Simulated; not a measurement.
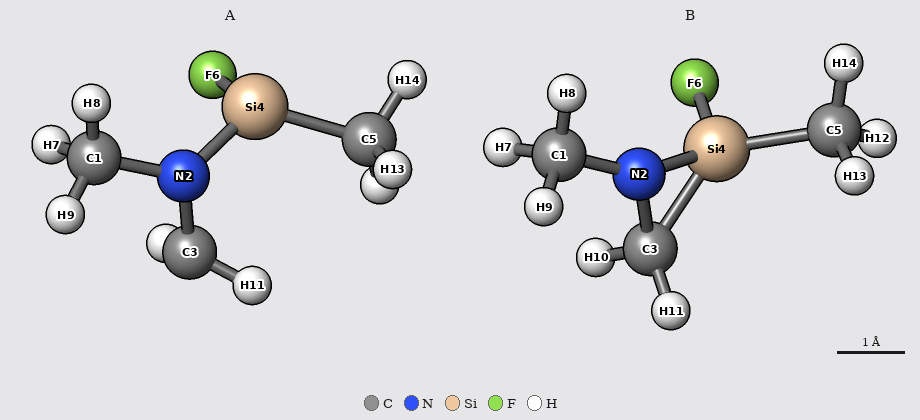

Two geometries of C$_{3}$H$_{8}$FNSi, drawn at one scale. One is the start of a relaxation, the other its converged end. A ball-and-stick model, seen at a tilt.

Level of theory: RHF/6-31G*. Settings: no spin polarisation; force threshold 0.015 eV/Å; at most 40 steps.

### Which geometry has the lower energy?

Structure B is the relaxed one. The run was meant to prepare an end point of a later path (inversion) calculation, from a guessed geometry; whether the relaxed structure still is that end point isn't judged here. Over 15 geometry steps the energy falls by 86.0 kcal/mol. Largest force component: 2.6 eV/Å at the start, 0.012 eV/Å at the end. The largest move after the best rigid fit is that of H12, 0.90 Å. Largest moves by element: H 0.90 Å, Si 0.86 Å, F 0.49 Å, C 0.32 Å, N 0.21 Å. Among the contacts that change: C3–Si4 2.420 → 1.824 Å, N2–C3 1.440 → 1.497 Å, Si4–F6 1.649 → 1.596 Å, Si4–C5 1.808 → 1.860 Å. New bonds form: C3–Si4 (2.42 → 1.82 Å). Bond angles that change, for instance: C3–N2–Si4 101.6° → 70.4°, C1–N2–Si4 128.2° → 151.5°, N2–Si4–F6 108.1° → 119.8°.

Timing: the run behind this (14 atoms in its input) took 63 s (wall time) on 2 threads of Arm Neoverse N1. The command was `dft run input.yaml --threads 2 --pin off --max-ram 3072MiB --backend cpu --events-out ev --progress --plain --runs-dir out`. The host was shared with other jobs. The program was a development build.
